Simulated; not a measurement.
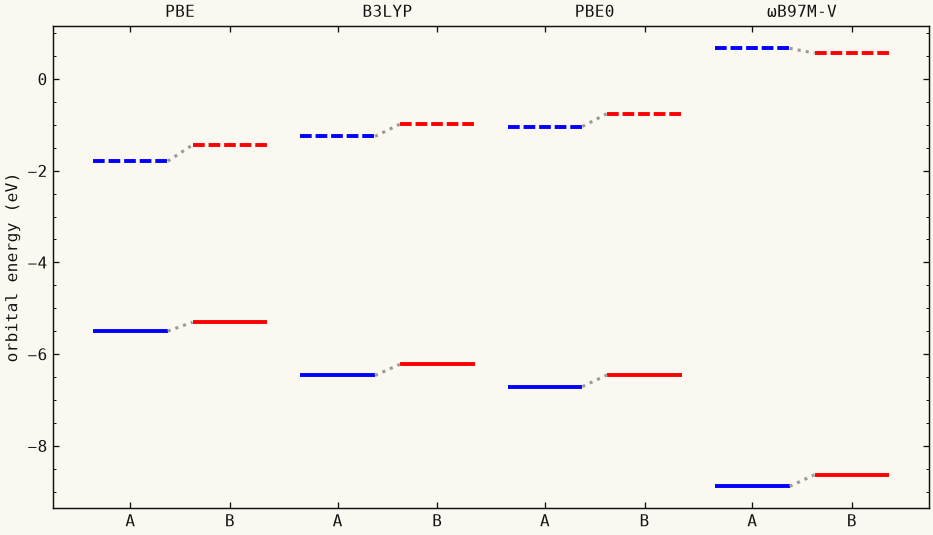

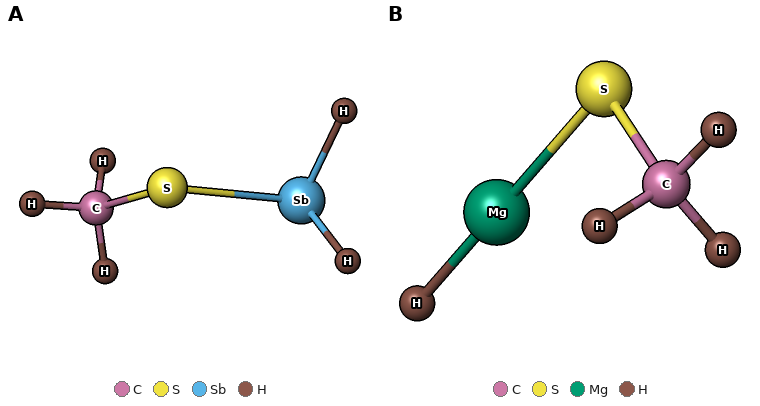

One change: A, CH₅SSb (SMILES C[S][SbH2]), becomes B, CH₄MgS (SMILES C[S][MgH]). SbH₂ on S is replaced by MgH. HOMO (solid) and LUMO (dashed) computed in def2-TZVPP at PBE0-D4/def2-TZVP geometries, both minima by their frequencies, gas phase. Empty levels above zero depend strongly on the basis.

### What does the change do to HOMO and LUMO?

PBE: the HOMO rises by 0.20 eV, the LUMO rises by 0.36 eV, and the separation goes from 3.71 to 3.87 eV. B3LYP: the HOMO rises by 0.24 eV, the LUMO rises by 0.27 eV, and the separation goes from 5.21 to 5.24 eV. PBE0: the HOMO rises by 0.25 eV, the LUMO rises by 0.28 eV, and the separation goes from 5.67 to 5.70 eV. ωB97M-V: the HOMO rises by 0.25 eV, the LUMO falls by 0.10 eV, and the separation goes from 9.55 to 9.20 eV.

### Do the functionals agree on the effect?

Not on every direction; the HOMO shift lies between 0.20 and 0.25 eV and the LUMO shift between −0.10 and 0.36 eV, while the separations themselves differ by up to 5.8 eV between functionals.

Caveats: core potentials past krypton; spin-orbit coupling is left out, and with Sb it can shift these values.
